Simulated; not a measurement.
## Single-point calculation, with input and output: GaO

- system: GaO (8 atoms in the cell)
- method: DFT PBE, scalar-relativistic, plane waves, PAW

The run did not end well. It belongs to a series of runs on one base structure; here: states by energy: transport at constant relaxation time. Figures and captions count atoms from 1; the log counts them from 0 in places.

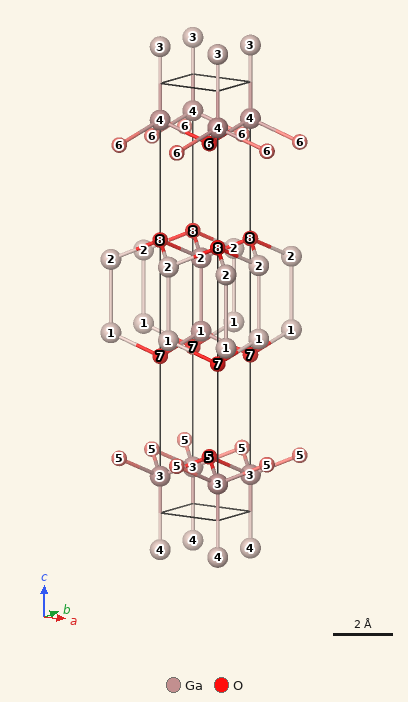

Fig. 1: The input geometry (ball-and-stick view of the cell of the calculation, seen slightly off an axis; neighbours outside the cell are drawn fainter; atoms are numbered from 1 in the order of the input). An atom can appear more than once, as a periodic image. Near neighbours in the periodic cell (some may lie outside the picture): Ga has 1 Ga at 2.50 Å and 3 O at 1.93 Å; O has 3 Ga at 1.93 Å.

Input:
```yaml
crystal:
  lattice:
    - [3.1008134154, 0.0, 0.0]
    - [-1.5504067077, 2.6853831901, 0.0]
    - [0.0, 0.0, 14.6629067136]
  atoms:
    - { symbol: Ga, position: [0.3333333333, 0.6666666667, 0.414585396] }
    - { symbol: Ga, position: [0.3333333333, 0.6666666667, 0.585414604] }
    - { symbol: Ga, position: [0.0, 0.0, 0.0854153215] }
    - { symbol: Ga, position: [0.0, 0.0, 0.9145846785] }
    - { symbol: O, position: [0.6666666667, 0.3333333333, 0.1352978206] }
    - { symbol: O, position: [0.6666666667, 0.3333333333, 0.8647021794] }
    - { symbol: O, position: [0.0, 0.0, 0.364676231] }
    - { symbol: O, position: [0.0, 0.0, 0.635323769] }
basis:
  ecutwfc: 420
kpoints:
  mp_grid: { grid: [12, 12, 2] }
hamiltonian:
  xc: pbe
scf:
  occupations: { method: gaussian, width: 0.02 }
output:
  eigenvalues: true
  states_by_energy: {}
checkpoint:
  read: start.run
  write: ck
  compress: false
  write_wavefunctions: false
  write_every: 100000
```

Machine: 2 threads of Intel Xeon @ 2.50GHz (Skylake/Cascade Lake), 192 GiB of memory available, shared host.

Launched with:
```bash
dft run input.yaml --threads 2 --pin off --max-ram 6144MiB --backend cpu --events-out ev --progress --plain --runs-dir out
```

Log:
```
Warning: checkpoint.read: basis.xc_grid differs: saved 2, current 1 (points along each axis for each point of the dense box; where the key is left out runs that use forces, runs that use the stress, dielectric runs by a finite field, finite-displacement phonons, runs of phonons.displacement_patterns under a GGA or a meta-GGA, phonons by method: dfpt, dielectric runs by the response, runs on support functions, runs on PAW files under a meta-GGA or a hybrid on one, runs at kind: all_electron or under a hybrid on a GGA, runs under a text's formulas of a gradient, and runs on PAW files that evaluate rPW86 or Becke's exchange or LYP's correlation can take a finer level, which can go by the root key accuracy; a number is taken as typed: the saved number, typed, holds this deck to the state's level, where the deck is accepted there); the SCF iterates at this deck's level from the saved density; a trajectory continued from that state goes on on another energy surface; basis.xc_grid: 2, typed and accepted, keeps it on the saved one
Engine: dft, x86_64-unknown-linux-gnu
Pseudopotentials: kind: paw
Pseudopotential: Ga, paw, valence charge 13, recommended cutoff 420 eV (normal), Ga.paw
Pseudopotential: O, paw, valence charge 6, recommended cutoff 420 eV (normal), O.paw
Functional definition: PBE
  parameter kappa = 0.804
  parameter beta = 0.06672455060314922
  exchange = pbe_x(kappa = kappa, mu = beta*pi^2/3)
  correlation = pbe_c(beta = beta)
Crystal: 8 atoms, lattice volume = 122.096 Å³
Basis set: ecut = 420 eV, 2353 PW (Γ)
Bands: 46, of which v1, the nominal top of the filled ones, is band 38 counted from 1 (37 counted from 0)
Symmetry: 12 space group operations
Space group: P-6m2 (ITA 187), of the structure as read, at distance tolerance 5.0e-5 Å
k-points: 38 of 288 (time reversal used)
Non-local potential: Ga, projectors of the file, l = 0: 2, l = 1: 2, l = 2: 3, l = 3: 1
Non-local potential: O, projectors of the file, l = 0: 2, l = 1: 2, l = 2: 1
PAW form: soft (Blöchl's): semilocal exchange-correlation on the pseudo side does not see the compensation charge
PAW one-centre angular grid: Ga, 590 points (default); XC on 64 Gauss nodes
PAW one-centre angular grid: O, 110 points (default); XC on 64 Gauss nodes
Initial density: read from a saved state, or passed on in memory by an earlier SCF of this step, an earlier step, the calling program or the single point that the run made first
Initial wavefunctions: pseudopotential atomic-orbital guess
Functional: x = pbe(κ = 0.804, μ = 0.2195149727645171), c = pbe(β = 0.06672455060314922)
iter 1 solved again at ethr=4.99e-8 eV; its pass at ethr=3.10e-3 eV (dr2=3.79e-5 eV) is discarded
SCF iter   1: F=—  HF=-17403.402070 eV  |F-HF|=—  |Δ(HF+E_count)|=         —  Δρ=7.43e-7  dr2=7.57e-10  ethr=4.99e-8  ⟨swp⟩=4.0  Hψ=11711  notcnv=0
eigensolver tolerance schedule: the retry pair's looser diagonalisation over-reported the residual by 50090.32 of it (diagonalisation noise at 4.16 of the residual, at the tolerance the schedule requests for it); recorded, not acted on — ethr = c·dr2/N_el stays at c = 1.0e-1
preconditioner: auto → Resta (q_TF=auto, 2.521 Å⁻¹)  ε∞=4.2  [insulator: Δε(μ)=1.319 eV  Ē_g=16.312 eV  σ=0.020 eV  W_gap=1.00  n_scr=40 (ndim 8)  ℏωp=29.3 eV  f_vac=0.181  D(μ)=0.00/eV (n_scr^D=0)  ε∞_Penn≈4.2]
SCF iter   2: F=-17403.402070 eV  HF=-17403.402070 eV  |F-HF|=1.03e-9  |Δ(HF+E_count)|=   5.82e-8  Δρ=3.93e-7  dr2=3.37e-10  ethr=1.00e-12  ⟨swp⟩=6.7  Hψ=6250  notcnv=0
SCF 1 converged in 2 iterations: F = -17403.402070 eV  dr2 = 3.37e-10
  greatest PAW one-centre occupation: 0.996 electrons in one spin orbital (limit 2), on the Ga atom at site 1 (counted from 0), in its partial waves of l = 2
NSCF: frozen V_eff on 8 k-points
WARN: the run was ended behind the SCF: a stop after 6 completed entries of the phases of the read of the Brillouin zone. The result of record stands; what else was asked for is given out only as far as it was finished by then, or is formed of that. The run will not end as completed
SCF converged after 2 iterations
Free energy (F): -17403.402070 eV
Harris-Foulkes:  -17403.402070 eV  (|F-HF|=1.03e-9)
Internal energy: -17403.402070 eV  (E = F + TS)
E sigma→0 (E₀):  -17403.402070 eV
Fermi energy:    6.053549 eV
--- Per-component energies (eV) ---
  E_band       = -366.205489
  E_kinetic    = 1159.099747
  E_local      = -11019.113372  (includes V_loc(G=0)·N_el)
  E_nonlocal   = 1905.502586
  E_hartree    = 5002.232052
  E_xc         = -566.586188
  E_vxc        = -602.707167  (∫ρ·V_xc dr)
  E_paw        = -8602.704203  (= ΣΔE_a)
  E_vpaw       = -1813.459729  (= ΣTr[D̂ρ^β])
  E_aug_tail   = 0.009344  (compensation charges beyond the density's cutoff)
  E_ewald      = -5281.842037
  E_smearing   = -0.000000  (= −TS)
  E_closure    = -0.000000  (closes the sum)
  Σ components = -17403.402070   (vs F -17403.402070, Δ=0.00e0)
--- Band table (eV; the first three rows and the last of 38) ---
  k-point 0: bands = ["-13.2567", "-13.2205", "-13.1901", "-13.1534", "-8.3179", "-8.3179", "-8.2944", "-8.2944", "-8.2807", "-8.2807", "-8.2573", "-8.2573", "-8.1995", "-8.1739", "-8.0552", "-8.0552", "-8.0313", "-8.0313", "-7.9236", "-7.9236", "-7.8996", "-7.8996", "-7.8298", "-7.8031", "-1.2177", "-1.1327", "1.9091", "2.2289", "3.3751", "3.3751", "3.3988", "3.3988", "3.4132", "3.4132", "3.4372", "3.4372", "4.4948", "5.0977", "6.7127", "7.2868", "9.7747", "10.1510", "13.5390", "14.8852", "15.0118", "15.7953"]
  k-point 1: bands = ["-13.2517", "-13.2323", "-13.1781", "-13.1587", "-8.3179", "-8.3179", "-8.2944", "-8.2944", "-8.2808", "-8.2808", "-8.2573", "-8.2573", "-8.1991", "-8.1746", "-8.0553", "-8.0553", "-8.0313", "-8.0313", "-7.9236", "-7.9236", "-7.8996", "-7.8996", "-7.8287", "-7.8042", "-1.1889", "-1.1638", "2.0472", "2.0726", "3.3757", "3.3757", "3.3961", "3.3961", "3.4157", "3.4157", "3.4361", "3.4361", "4.7675", "4.7920", "7.0062", "7.0284", "9.9549", "9.9772", "13.9381", "13.9480", "15.7975", "15.7975"]
  k-point 2: bands = ["-13.2176", "-13.1821", "-13.1541", "-13.1181", "-8.3157", "-8.3040", "-8.2922", "-8.2805", "-8.2669", "-8.2663", "-8.2434", "-8.2428", "-8.1817", "-8.1563", "-8.0610", "-8.0558", "-8.0370", "-8.0318", "-7.9357", "-7.9250", "-7.9117", "-7.9011", "-7.8067", "-7.7805", "-1.1265", "-1.0477", "1.9219", "2.1647", "2.9796", "3.0290", "3.0510", "3.1384", "3.2967", "3.3214", "3.3409", "3.3658", "4.6940", "5.1860", "7.1431", "7.6479", "10.0314", "10.4542", "13.5466", "14.7782", "14.8611", "15.0538"]
  k-point 37: bands = ["-12.6238", "-12.6041", "-12.6019", "-12.5822", "-8.2484", "-8.2246", "-8.1889", "-8.1646", "-8.1327", "-8.1088", "-8.1000", "-8.0762", "-8.0609", "-8.0373", "-8.0213", "-7.9976", "-7.9836", "-7.9598", "-7.8249", "-7.8007", "-7.4172", "-7.3932", "-7.3318", "-7.3077", "-0.9673", "-0.9457", "-0.3941", "-0.3723", "0.4042", "0.4249", "0.7747", "0.7949", "2.8558", "2.8815", "3.2928", "3.3202", "5.3483", "5.3757", "9.1105", "9.1337", "11.0593", "11.0885", "11.9373", "11.9627", "13.2903", "13.3122"]
Error: SIGTERM received: cancelled by the caller after 6 completed entries of the phases of the read of the Brillouin zone, in an analysis behind the self-consistent cycle: that cycle's result was reported, and what else the deck asks for behind it is given out only as far as it was finished by then, or is formed of that: a resume of the run directory makes the rest
```

Outcome:

| quantity | value |
| --- | --- |
| outcome | stopped at the time limit |
| space group (tolerance 0.01 Å) | P-6m2 (187) |
| electrons treated | 76 |
| free energy | −17403.4021 eV |
| Fermi energy | 6.054 eV |
| gap on the k-point mesh | 1.32 eV |
| wall time | 22 min (CPU time 32 min) |
| peak memory | 1.4 GiB |

Diagnosis:

The run was cut off by its time limit, so the output is incomplete. Warnings of the run: an analysis step after the SCF failed.
